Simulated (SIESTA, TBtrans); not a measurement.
# Green-function transport: 5 layers of LiF(001) between ordered CoFe, Fe at both faces (100) leads (relaxed at zero bias, lead layers held), part 5 of 5

Which level of theory is enough for the transmission of 5 layers of LiF(001) between ordered CoFe, Fe at both faces (100) leads (relaxed at zero bias, lead layers held)? The current runs along the third cell vector; the first and last atoms are layers of the leads.

SIESTA 5.4.2 and TBtrans 5.4.2; PBE, numerical atomic orbitals (DZP), PseudoDojo norm-conserving files converted to PSML; other levels are named step by step (the session's first sound run).

So far, conductance (G₀): step 5 (transmission at zero bias, case PBE, DZP, periodic) 5.2e-6.

### Step 7. T(E) at 0 V, case basis SZP

This step: PBE, numerical atomic orbitals (SZP), PseudoDojo norm-conserving files converted to PSML; Hamiltonian of the periodic cell between leads' self-energies (TBtrans 5.4.2).

Contents of TBT.fdf:

```
TS.Voltage 0 eV
TBT.HS DEV.TSHS
%block TBT.k
  18 0 0 0.0
  0 18 0 0.0
  0 0 1 0.0
%endblock TBT.k
%block TBT.Contour.line
  from -1.02 eV to 1.02 eV
  delta 0.04 eV
  method mid-rule
%endblock TBT.Contour.line
TBT.T.Bulk true
TBT.DOS.Gf true
TBT.T.Eig 0
TBT.Elecs.Eta 0.0001 eV
%include DEV.fdf
```

On the command line:

```sh
OMP_NUM_THREADS=1 mpirun -n 4 tbtrans TBT.fdf > szp.tbt0.out
```

Output:

```text
[set-up: chosen lines alone; mixer, timer, moment and ruler lines and repeats of a warning are left out throughout]
                           *  WELCOME TO TBtrans  *
reinit: Reading from file TBT.fdf
reinit: System Label: DEV
tbt: Number of transport k-points = 164
tbt: Electronic temperature (reference)             =  300.0000 K
tbt: No applied bias
tbt:           >> Electrodes <<
tbt: >> Left
tbt:   Chemical shift                               =    0.000000 eV
tbt:   Electronic temperature                       =  300.000000 K
[...]
Left principal cell is perfect!
 Right principal cell is perfect!
Region (15): [A]-device
  [ 7 -- 21 ]
  [ 1 -- 6 ]
  [ 22 -- 27 ]
  [ 18 -- 21 ]
Region (3): [TRI] device region
tbt: [memory] sum of electrode and sparse: 7.194 MB
tbt: Estimated file size of DEV.TBT_UP.nc: 9.391 MB
[...]
Currents (ensure entire Fermi function window):
Left -> Right, V [V] / I [A]:  0.00000     V /  0.00000     A
Left -> Right, V [V] / P [W]:  0.00000     V /  0.00000     W
[...]
tbt: Estimated file size of DEV.TBT_DN.nc: 9.391 MB
[...]
Currents (ensure entire Fermi function window):
Left -> Right, V [V] / I [A]:  0.00000     V /  0.00000     A
Left -> Right, V [V] / P [W]:  0.00000     V /  0.00000     W
```

The job ended after 3.4 min (4 MPI ranks of Arm Neoverse V1, shared host; peak memory 0.27 GiB).

This step gave:

- transmission of spin up: 4.18e-7
- transmission of spin down: 2.27e-5
- open channels, spin up: 1.219
- open channels, spin down: 0.6681
- conductance: 3.19e-6 G₀
- conductance per area: 3.02e9 S/m²

Each spin. The transmission by energy, zero at the Fermi level:

```
energy (eV)      up     down
     -1.000  6.8e-7   1.7e-6
     -0.840  8.9e-7   3.5e-6
     -0.760  1.0e-6   1.4e-8
     -0.680  4.3e-7  2.1e-11
     -0.520  3.7e-7   1.4e-9
     -0.400  3.8e-7   8.5e-9
     -0.240  6.6e-7   2.1e-8
     -0.200  1.1e-6   4.7e-7
     -0.080  3.8e-7   1.8e-5
      0.000  4.2e-7   2.3e-5
      0.080  4.5e-7   4.4e-7
      0.120  4.7e-7   5.9e-7
      0.240  4.8e-7   6.3e-7
      0.400  5.0e-7   8.3e-7
      0.520  7.3e-7   5.9e-7
      0.680  5.2e-7   7.0e-7
      0.840  6.1e-7   9.0e-6
      1.000  6.5e-7   3.8e-5
```

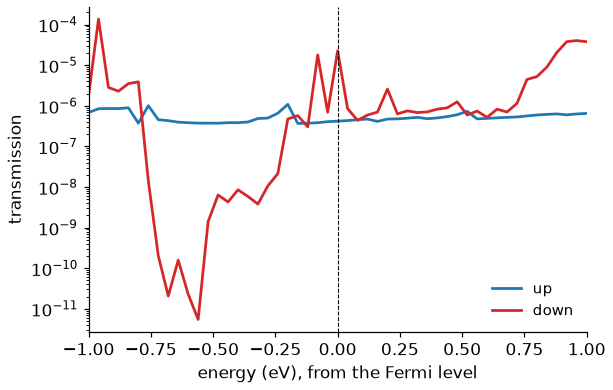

Transmission, plotted against energy.

The conductance is 3.2e-6 G0, 0.61 times that of the case PBE, DZP, periodic. That is a thermal mean; T at the Fermi level itself gives 1.2e-5 G0, and T(E) is not smooth near it. One point of the energy grid, at -0.00 eV, carries about 82 % of the thermally weighted sum, so the grid doesn't resolve T(E) there and the value is uncertain. Per area that is a resistance of 331 Ω µm².

### Step 8. Levels compared

This step: transmission of one junction over levels of basis, functional and code, with cost (SIESTA post-processed).

The levels are set side by side. They share one geometry, unless a row names other leads, so they differ by the settings that each row names.

Times from shared hosts. Ladder, by row:

```
             level  program  T at E_F, sum over listed spins  conductance (G0)  r.m.s. of T(E) from the first row  core-minutes, all zero-bias steps
PBE, DZP, periodic  TBtrans                          6.67e-6           5.22e-6                                  0                              95.65
         basis SZP  TBtrans                          2.31e-5           3.19e-6                            3.28e-5                              37.18
```

1e-10 stands for smaller values and for energies where a level's lead has no channel. Table of transmission by energy, zero at the Fermi level:

```
energy (eV)  PBE, DZP, periodic  basis SZP
     -1.000              1.0e-6     2.4e-6
     -0.880              1.9e-6     3.1e-6
     -0.760              1.9e-6     1.0e-6
     -0.640              5.6e-6     4.0e-7
     -0.520              3.3e-6     3.8e-7
     -0.400              2.2e-6     3.9e-7
     -0.280              2.4e-6     5.1e-7
     -0.160              3.2e-6     9.4e-7
     -0.040              7.8e-6     1.1e-6
      0.000              6.7e-6     2.3e-5
      0.040              6.6e-6     1.3e-6
      0.080              6.5e-5     8.9e-7
      0.160              6.2e-5     1.1e-6
      0.280              2.8e-5     1.2e-6
      0.400              3.6e-5     1.3e-6
      0.480              4.3e-5     1.9e-6
      0.520              2.6e-5     1.3e-6
      0.600              8.3e-5     1.0e-6
      0.640              2.9e-5     1.3e-6
      0.760              2.2e-5     5.0e-6
      0.800              4.4e-5     5.8e-6
      0.880              3.7e-5     2.1e-5
      1.000              2.7e-5     3.8e-5
```

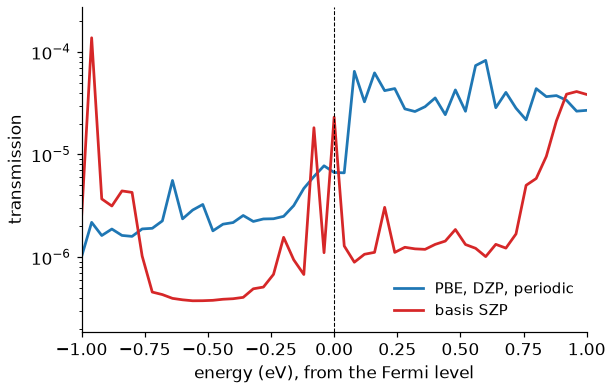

Transmission against energy.

### Step 9. What came out

| Property | Result |
| --- | --- |
| conductance, PBE, DZP, periodic | 5.2e-6 G₀ |
| conductance, basis SZP | 3.2e-6 G₀ |
| largest force component left on a free atom in the relaxation shown, at its settings | 0.0718 eV/Å |

What this shows: The conductance is 5.2e-6 G0 by PBE, DZP, periodic and spans 3.2e-6 (basis SZP) to 5.2e-6 G0 (PBE, DZP, periodic) over the 2 levels of the ladder counted here; side tests aren't counted. So the choice matters moderately. In the case PBE, DZP, periodic the junction passes 5.4e-4 % of what the lead's channels allow, which is tunnelling. A band edge or a sharp feature lies within a few thermal energies of the Fermi level, so the conductance differs from T(E_F), and it and the thermopower move with small shifts of the levels. Its spin polarisation (up − down)/(up + down) at the Fermi level is -29 %, and it runs from -44 to 78 % within 0.08 eV. Among rungs that give a conductance the cost spans 37 to 96 core-minutes on shared hosts, where costs within about 30 % count as alike and the number of cycles enters too; no other level comes within 10 % of the conductance by PBE, DZP, periodic. In the case basis SZP T(E), summed over spins, doesn't run one way near the Fermi level; it lies from 8.9e-7 to 2.3e-5 within 0.08 eV. The transverse mesh and the energy step were not refined, so the conductance is not shown to be converged. The barrier is strained to the lead's lattice, with one termination and registry; semilocal functionals give it too small a gap. Of the session's 8 records, 1 is not shown: repeated electrode runs and relaxations, cycles of the same form as earlier ones, some side tests of settings, or summaries that rest on unsound runs.

[Logs are printed without paths, hosts, clocks, repeated set-up lines and the standing remarks that a program may print on its own settings, such as how far it seeks lower states.]

[Hosts, paths, dates, database ids (printed as entryN), source tags and the programs' standing remarks are cut or masked in the printed files.]

[The hand estimate by Mott's formula is printed only where it lies within 25 % of the full integral.]
